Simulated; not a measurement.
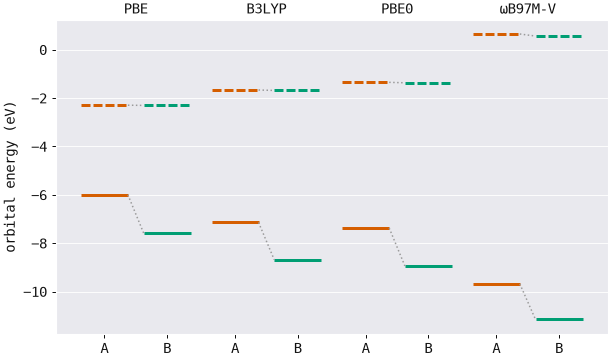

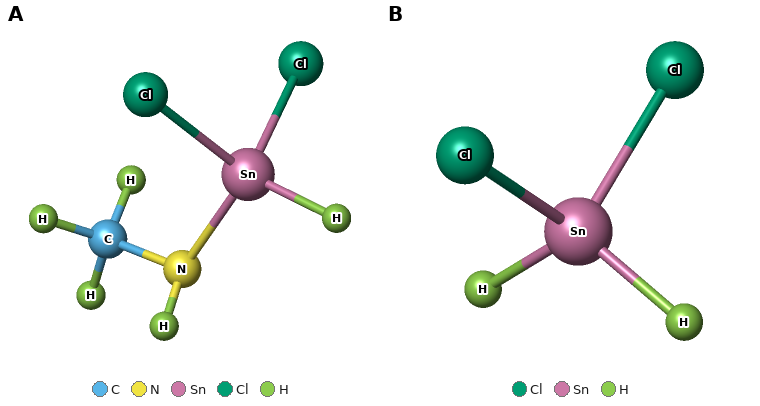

One change: A, CH₅Cl₂NSn (SMILES C[NH][SnH]([Cl])[Cl]), becomes B, SnH₂Cl₂ (SMILES [Cl][SnH2][Cl]). CH₄N (bound through N) on Sn is replaced by H. HOMO (solid) and LUMO (dashed) computed in def2-TZVPP at PBE0-D4/def2-TZVP geometries, both minima by their frequencies, gas phase. Empty levels above zero depend strongly on the basis.

### What does the change do to HOMO and LUMO?

PBE: the HOMO falls by 1.58 eV, the LUMO hardly moves, and the separation goes from 3.71 to 5.28 eV. B3LYP: the HOMO falls by 1.54 eV, the LUMO falls by 0.02 eV, and the separation goes from 5.47 to 7.00 eV. PBE0: the HOMO falls by 1.57 eV, the LUMO falls by 0.02 eV, and the separation goes from 6.02 to 7.57 eV. ωB97M-V: the HOMO falls by 1.47 eV, the LUMO falls by 0.08 eV, and the separation goes from 10.33 to 11.72 eV.

### Do the functionals agree on the effect?

They agree on the direction for both levels; the HOMO shift lies between −1.58 and −1.47 eV and the LUMO shift between −0.08 and −0.01 eV, while the separations themselves differ by up to 6.6 eV between functionals.

Note: core potentials past krypton; spin-orbit coupling is left out, and with Sn it can shift these values; one conformer of each flexible molecule.
